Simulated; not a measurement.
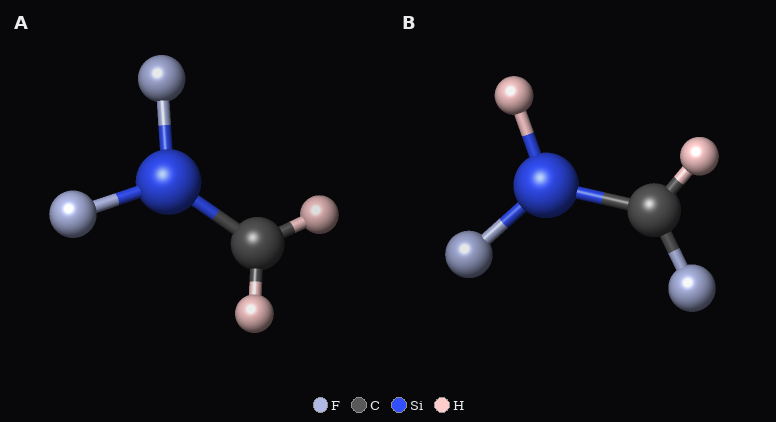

2 stationary structures of one formula. Geometries: PBE-D4/def2-SVP. Electronic energies: PBE-D4/def2-SVP, without zero-point energy. No frequency run is at hand to confirm each as a minimum.

> Which structure is the most stable?

A is lowest (C2v); B lies 2.100 eV above it (Cs).

Of two timed runs behind this (inputs of 6 atoms), the shorter took 8.5 s of wall time and the longer 67 s, on 2 threads of Arm Neoverse V1. The hosts were shared, so the times are rough. The program was a development build.
